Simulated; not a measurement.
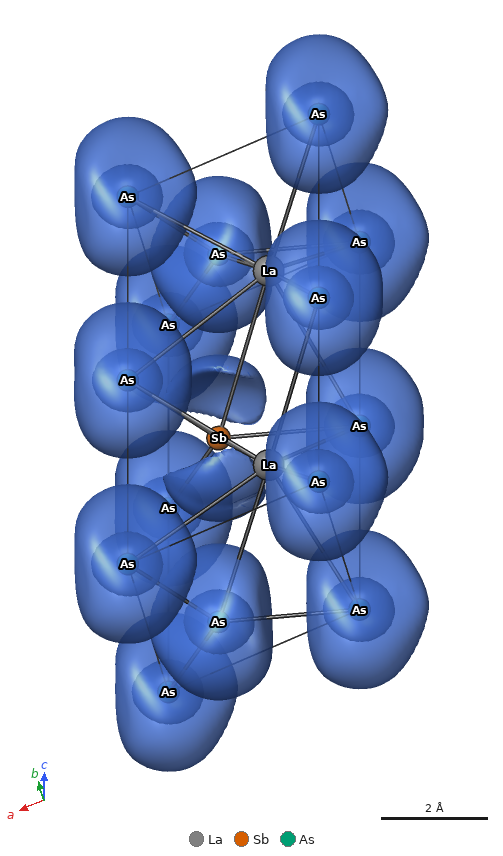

Figure. La₂SbAs₃. Isosurface of the ELF at 0.55 (blue), seen at an oblique angle. Core shells and regions of very low density are left out. Sticks mark near contacts.

Space group P-6m2; a structure generated by program, which may or may not match a known phase.

Theory: DFT PBE, scalar-relativistic, plane waves, PAW.

```
La Sb As
1.0
     4.70899    0.00000    0.00000
    -2.35450    4.07811    0.00000
     0.00000    0.00000    8.20656
La Sb As
2 1 3
Direct
  0.33333 0.66667 0.76437
  0.33333 0.66667 0.23563
  0.66667 0.33333 0.50000
  0.66667 0.33333 0.00000
  0.00000 0.00000 0.50000
  0.00000 0.00000 0.00000
```

Describe the localisation domains.

Answer. The ELF exceeds this value in two lobes on Sb, pointing away from the bonds (lone pairs) and three regions wrapped around As (the valence shell of each), counted in one cell of 6 atoms. Any copies at cell faces, edges or corners count once.

Values along some short contacts:
Sb–As (2.72 Å): the ELF is about 0.45 at the midpoint. As–As (2.72 Å): the ELF is about 0.40 at the midpoint.

Run time: the PBE cell relaxation behind this (6 atoms in its input) needed 5.9 min on one thread of Intel Xeon Platinum 8375C (Ice Lake), with a peak memory of 0.8 GiB. The host was shared, so the time is rough. The program was a development build.
